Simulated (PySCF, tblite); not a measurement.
# C₄H₇BBrCl: geometry, infrared bands and NMR shifts

What infrared bands and NMR shifts should C₄H₇BBrCl (`ClB(Br)C1CCC1`) show?

The runs use tblite 0.8.0 and PySCF 2.14.0, with density-fitted response routines of our own; the level of theory stands in each step. All values are computed, except where a source is named. Atoms are numbered from 0 throughout.

### Step 1. The starting structure

14 atoms, charge 0, multiplicity 1; geometry from: force field or distance geometry start.

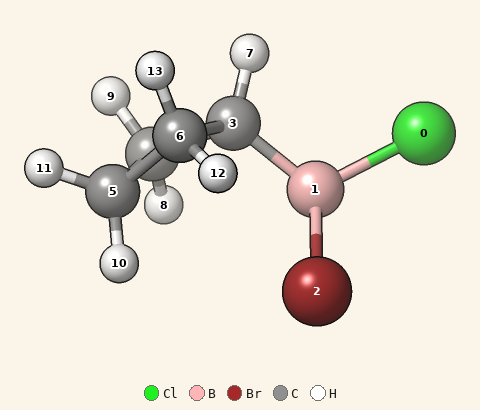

As it starts; chlorine green, boron pink, bromine red, carbon grey, hydrogen white, atoms numbered; sticks join atoms by distance.

### Step 2. Geometry optimisation with GFN2-xTB

Job settings and geometry (Å):

```
{"job": {"kind": "relax", "xc": "GFN2-xTB", "basis": "xTB"}, "charge": 0, "multiplicity": 1}
Cl     2.646900     2.167400    -0.536000
B      1.527800     0.697300    -0.741300
Br     2.470800    -1.091200    -0.824000
C      0.177800     0.792200     0.099300
C     -1.050700     0.326400    -0.609600
C     -0.939800    -1.057000     0.005500
C      0.010100    -0.432200     1.002700
H      0.018300     1.763000     0.611100
H     -0.992900     0.316800    -1.713200
H     -1.961700     0.811500    -0.172300
H     -0.507200    -1.833100    -0.643200
H     -1.890500    -1.379200     0.474200
H      0.953000    -0.973900     1.087100
H     -0.462800    -0.108300     1.937600
```

Started as:

```console
$ OMP_NUM_THREADS=1 python probes_run.py task.json out
```

This one command runs all jobs of the session in turn.

Log:

```text
step      E/eV     max force
  0    -599.00693    2.687
  1    -599.32419    2.152
  2    -599.62514    1.327
  3    -599.74716    0.999
  4    -599.82175    0.865
  5    -599.86737    0.475
  6    -599.88796    0.389
  7    -599.90694    0.462
  8    -599.91906    0.340
  9    -599.93133    0.313
 10    -599.94244    0.289
 11    -599.95394    0.379
 12    -599.96544    0.407
 13    -599.97652    0.274
 14    -599.98614    0.231
 15    -599.99417    0.183
 16    -600.00095    0.205
 17    -600.00700    0.201
 18    -600.01274    0.192
 19    -600.01835    0.200
 20    -600.02327    0.160
 21    -600.02675    0.138
 22    -600.02888    0.113
 23    -600.03031    0.079
 24    -600.03142    0.077
 25    -600.03238    0.083
 26    -600.03326    0.090
 27    -600.03410    0.071
 28    -600.03488    0.079
 29    -600.03561    0.085
 30    -600.03630    0.075
 31    -600.03697    0.069
 32    -600.03755    0.058
 33    -600.03800    0.050
 34    -600.03832    0.048
 35    -600.03858    0.041
 36    -600.03880    0.033
 37    -600.03898    0.039
 38    -600.03914    0.037
 39    -600.03930    0.034
 40    -600.03945    0.036
 41    -600.03959    0.027
 42    -600.03971    0.030
 43    -600.03983    0.024
 44    -600.03997    0.032
 45    -600.04014    0.033
 46    -600.04038    0.047
 47    -600.04071    0.060
 48    -600.04113    0.057
 49    -600.04157    0.058
 50    -600.04196    0.049
 51    -600.04228    0.039
 52    -600.04259    0.043
 53    -600.04285    0.039
 54    -600.04305    0.031
 55    -600.04318    0.030
 56    -600.04330    0.025
 57    -600.04340    0.024
 58    -600.04347    0.019
 59    -600.04350    0.009
```

The steps of the relaxation: (not every step is listed)

```csv
step,energy from step 0 (eV),largest force (eV/Å)
0,0.0000,2.6874
1,-0.3173,2.1524
2,-0.6182,1.3266
3,-0.7402,0.9990
4,-0.8148,0.8646
5,-0.8604,0.4747
6,-0.8810,0.3885
7,-0.9000,0.4621
8,-0.9121,0.3402
12,-0.9585,0.4070
16,-0.9940,0.2054
20,-1.0163,0.1603
24,-1.0245,0.0768
28,-1.0280,0.0791
32,-1.0306,0.0585
36,-1.0319,0.0328
40,-1.0325,0.0357
44,-1.0330,0.0316
48,-1.0342,0.0566
52,-1.0357,0.0435
54,-1.0361,0.0314
55,-1.0362,0.0297
56,-1.0364,0.0252
57,-1.0365,0.0242
58,-1.0365,0.0192
59,-1.0366,0.0095
```

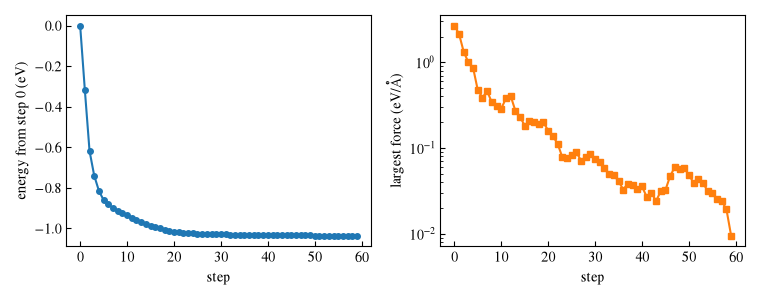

Energy and force, step by step.

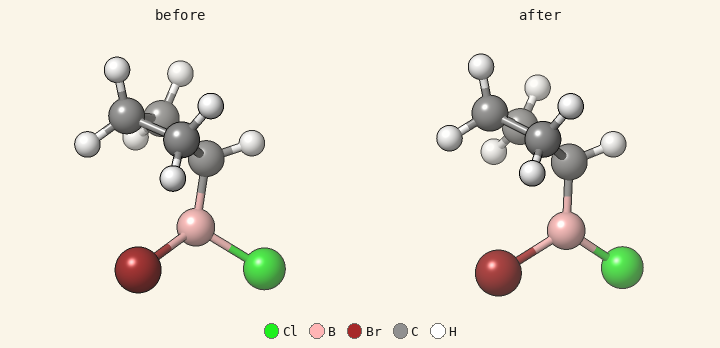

Before and after, at one scale.

Close pairs (by a distance rule), those that changed most:

```csv
bond,before (Å),after (Å),change (Å)
B1–Br2,2.024,1.883,-0.140
Cl0–B1,1.859,1.719,-0.140
C3–C4,1.493,1.562,+0.069
C4–H9,1.121,1.087,-0.034
C3–C6,1.531,1.554,+0.023
C5–C6,1.512,1.534,+0.022
C5–H11,1.108,1.087,-0.020
C3–H7,1.109,1.092,-0.017
```

The end geometry stands in the next job.

### Step 3. Infrared spectrum with GFN2-xTB

Job settings and geometry (Å):

```
{"job": {"kind": "ir", "xc": "GFN2-xTB", "basis": "xTB"}, "charge": 0, "multiplicity": 1}
Cl     2.491429     2.262809    -0.760666
B      1.634105     0.789733    -0.538573
Br     2.344156    -0.790224    -1.277779
C      0.250724     0.743953     0.219316
C     -0.935897     0.280335    -0.683891
C     -1.022795    -1.037383     0.095305
C     -0.013940    -0.496521     1.116558
H      0.035209     1.685700     0.728740
H     -0.711142     0.181758    -1.745015
H     -1.810178     0.916726    -0.570196
H     -0.644841    -1.889073    -0.465889
H     -2.005918    -1.283008     0.489609
H      0.849195    -1.134602     1.298482
H     -0.460784    -0.230675     2.071833
```

Log:

```text
mode    cm-1     km/mol
  1      15.4      0.02
  2      65.1      0.35
  3     137.9      1.73
  4     155.8      2.25
  5     198.8      4.16
  6     327.1      0.78
  7     467.4      8.77
  8     484.0     36.12
  9     719.8     10.20
 10     771.5     99.53
 11     810.6     17.54
 12     817.0      2.24
 13     922.5     84.67
 14     987.8      7.66
 15    1016.7     34.57
 16    1041.9      6.67
 17    1053.8      3.36
 18    1086.8     17.72
 19    1108.4     44.80
 20    1182.5      0.29
 21    1190.2      1.37
 22    1218.4      1.76
 23    1248.1      0.67
 24    1260.9      0.99
 25    1267.8      0.88
 26    1282.9     28.78
 27    1472.8      1.71
 28    1477.7      5.45
 29    1493.7      4.88
 30    2961.9     27.61
 31    2994.6     27.39
 32    3001.2     16.22
 33    3013.8     13.44
 34    3019.6     38.72
 35    3026.7     38.13
 36    3029.2     78.21
```

The strongest bands and the atoms that carry them (share of the mass-weighted mode):

```csv
cm⁻¹,km/mol,atoms
484,36.1,"B1 65 %, C3 13 %"
772,99.5,B1 64 %
922,84.7,"B1 48 %, C6 11 %, H9 10 %"
1017,34.6,"H8 25 %, C3 19 %, C5 15 %, C4 10 %"
1108,44.8,"H7 31 %, C3 20 %, B1 18 %"
3020,38.7,"H13 44 %, H9 39 %"
3027,38.1,"H11 58 %, H10 22 %"
3029,78.2,"H10 56 %, H9 18 %, H13 14 %"
```

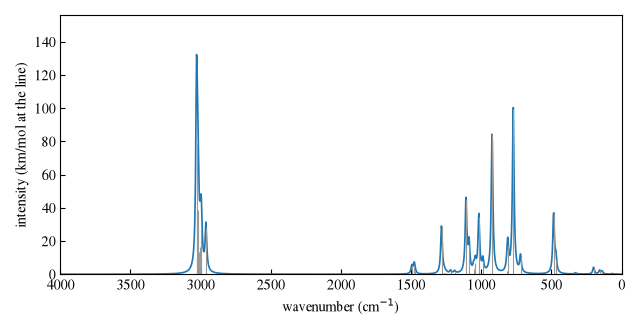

The infrared spectrum from these modes, unscaled. Lines are broadened to a width of 14 cm⁻¹ (Lorentzian).

### Step 4. Shielding tensors: PBE0/pcSseg-1

Same as in step 3 but for these lines:

```diff
@@ -1,2 +1,2 @@
-{"job": {"kind": "ir", "xc": "GFN2-xTB", "basis": "xTB"}, "charge": 0, "multiplicity": 1}
+{"job": {"kind": "nmr", "xc": "PBE0", "basis": "pcSseg-1"}, "charge": 0, "multiplicity": 1}
 Cl     2.491429     2.262809    -0.760666
```

Method: GIAO PBE0/pcSseg-1 NMR shielding, non-relativistic, gas phase.

Log:

```text
coarse grid: 56856 points
cycle   1  E = -3214.8648644933  dE = -2.992e-01  |g| = 7.647e-01  |ddm| = 3.528e+00
cycle   2  E = -3214.8567604264  dE =  8.104e-03  |g| = 5.426e-01  |ddm| = 7.108e-01
cycle   3  E = -3214.9016214346  dE = -4.486e-02  |g| = 1.704e-01  |ddm| = 5.318e-01
cycle   4  E = -3214.9086771529  dE = -7.056e-03  |g| = 3.074e-02  |ddm| = 1.634e-01
cycle   5  E = -3214.9088109317  dE = -1.338e-04  |g| = 6.500e-03  |ddm| = 2.729e-02
cycle   6  E = -3214.9088200694  dE = -9.138e-06  |g| = 1.456e-03  |ddm| = 8.859e-03
final grid: 118464 points
cycle   7  E = -3214.9088132464  dE =  3.770e-07  |g| = 1.975e-03  |ddm| = 4.298e-03
cycle   8  E = -3214.9088122099  dE =  1.037e-06  |g| = 2.852e-03  |ddm| = 4.984e-03
cycle   9  E = -3214.9088142954  dE = -2.086e-06  |g| = 1.759e-04  |ddm| = 2.836e-03
cycle  10  E = -3214.9088143034  dE = -8.036e-09  |g| = 3.058e-05  |ddm| = 2.253e-04
cycle  11  E = -3214.9088143036  dE = -1.946e-10  |g| = 2.346e-06  |ddm| = 2.685e-05
converged SCF energy = -3214.9088143036

GIAO shielding tensors (ppm)
atom      isotropic    diamagn.    paramagn.     s11        s22        s33       span
  0 Cl     636.065    1146.537    -510.472    367.078    668.544    872.573    505.495
  1 B       29.095     188.778    -159.683    -20.992     26.730     81.546    102.538
  2 Br    2192.767    3124.055    -931.289   1569.691   2433.289   2575.320   1005.629
  3 C      151.451     252.242    -100.791    133.815    158.011    162.527     28.712
  4 C      161.949     248.027     -86.078    150.926    153.570    181.350     30.424
  5 C      167.393     248.731     -81.337    154.313    165.977    181.890     27.576
  6 C      161.567     247.454     -85.887    149.246    156.821    178.636     29.391
  7 H       29.010      31.686      -2.676     24.264     29.623     33.144      8.880
  8 H       29.734      30.121      -0.388     25.935     29.060     34.206      8.272
  9 H       29.222      30.229      -1.006     25.651     26.917     35.099      9.448
 10 H       29.133      30.100      -0.966     25.127     29.042     33.231      8.104
 11 H       29.628      29.615       0.013     25.898     26.460     36.526     10.629
 12 H       29.426      30.195      -0.769     25.020     29.894     33.363      8.343
 13 H       29.284      30.091      -0.807     25.982     26.626     35.245      9.263
```

It took 53 s on 1 thread of Arm Neoverse N1, shared host; peak memory 0.8 GiB.

Shifts follow as δ = σ(reference) − σ, with reference shieldings (ppm) from runs at the same level and on the same kind of geometry: 1H TMS 31.72, 13C TMS 186.9, 11B BF3·OEt2 100.1, 35Cl HCl 950, 79Br HBr 2622. The references are single molecules in the gas phase. Atoms listed in one row are averaged.

```csv
atoms,environment,σ (ppm),δ (ppm),δ scaled to CDCl3
C3,sp3 CH bonded to B,151.5,35.5,32.7
"C4, C6",sp3 CH2 in a ring,161.8,25.2,22.6
C5,sp3 CH2 in a ring,167.4,19.5,17.1
H7,hydrogen on an sp3 CH bonded to B,29.01,2.71,2.66
H10,hydrogen on an sp3 CH2 in a ring,29.13,2.58,2.54
"H9, H13",hydrogen on an sp3 CH2 in a ring,29.25,2.46,2.43
"H8, H12",hydrogen on an sp3 CH2 in a ring,29.58,2.14,2.12
H11,hydrogen on an sp3 CH2 in a ring,29.63,2.09,2.07
Cl0,chlorine bonded to B,636,314,–
B1,"boron bonded to C, Br, Cl",29.1,71.0,–
Br2,bromine bonded to B,2193,429,–
```

The scaled column applies a straight-line fit of computed shieldings to shifts measured in CDCl3, with any fitted terms for Cl, Br or S neighbours (root-mean-square error 0.16 ppm for H, 1.9 ppm for C).

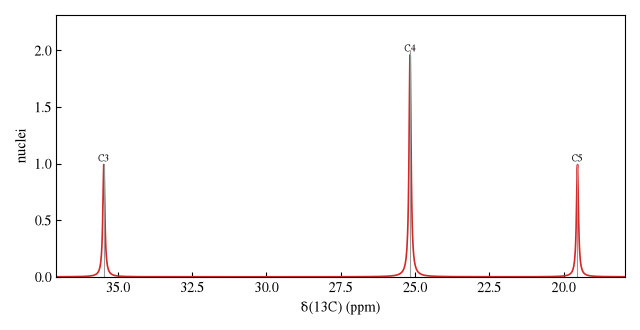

13C lines at the computed shifts, without couplings. Lines are broadened to a width of 0.08 ppm (Lorentzian).

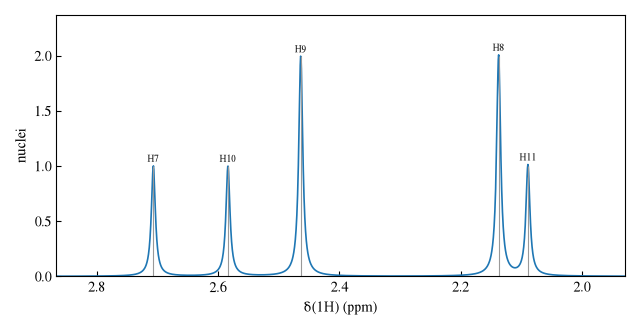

1H lines at the computed shifts, without couplings. Lines are broadened to a width of 0.01 ppm (Lorentzian).

Charges from the same density, by scheme (e):

```csv
atoms,Mulliken,IAO,Hirshfeld,ESP fit
Cl0,-0.17,-0.03,-0.06,-0.07
B1,0.50,0.08,0.15,-0.09
Br2,-0.19,0.00,-0.02,-0.03
C3,-0.47,-0.27,-0.11,0.47
"C4, C6",-0.17,-0.25,-0.07,-0.28
C5,-0.22,-0.27,-0.07,0.04
```

Mulliken charges:

Cl0 -0.17; B1 0.50; Br2 -0.19; C3 -0.47; C4 -0.18; C5 -0.22; C6 -0.16; H7 0.14; H8 0.12; H9 0.13; H10 0.12; H11 0.12; H12 0.12; H13 0.12

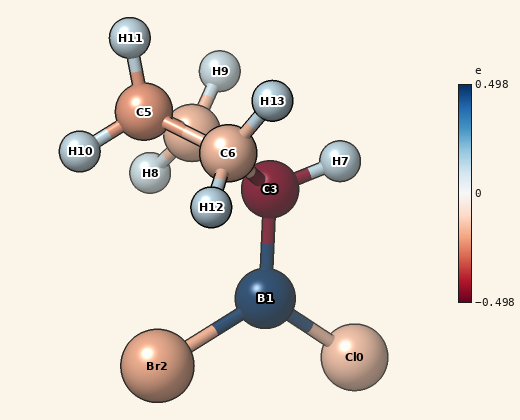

Mulliken charges, as colours on the atoms.

Mayer bond orders: Cl0–B1 1.19, B1–Br2 1.14, B1–C3 0.96, C3–C4 1.00, C4–C5 1.05, C5–C6 1.05, C6–C3 1.01.

Ring of atoms C3, C4, C5, C6: NICS(0) 2.6, NICS(1) 0.8, NICS(1)zz 1.8 ppm (means of both faces).

### Step 5. Summary of results

```
                                                               quantity                             value
                              strongest single infrared mode (GFN2-xTB)              772 cm⁻¹, 100 km/mol
                                           zero-point energy (GFN2-xTB)                     66.2 kcal/mol
13C shifts against TMS (PBE0/pcSseg-1, means over atoms taken as alike)              35.5, 25.2, 19.5 ppm
 1H shifts against TMS (PBE0/pcSseg-1, means over atoms taken as alike)  2.71, 2.58, 2.46, 2.14, 2.09 ppm
                                35Cl shifts against HCl (PBE0/pcSseg-1)                           314 ppm
                            11B shifts against BF3·OEt2 (PBE0/pcSseg-1)                          71.0 ppm
                                79Br shifts against HBr (PBE0/pcSseg-1)                           429 ppm
```

**Reading.** Over 59 steps the energy fell by 1.037 eV; of the close pairs, B1–Br2 changed most, 2.024 to 1.883 Å. No mode is imaginary among the 36: a minimum at this level. The strongest single mode, at 772 cm⁻¹, moves mainly B1. Unscaled tight-binding wavenumbers are off by several per cent, some by more. Its intensities can rank the bands wrongly. At PBE0/pcSseg-1: Shielding is most anisotropic at Br2 (span 1006 ppm, paramagnetic term -931 ppm). Spin-orbit coupling is left out, which matters for shieldings and couplings at and beside the heavy atoms.
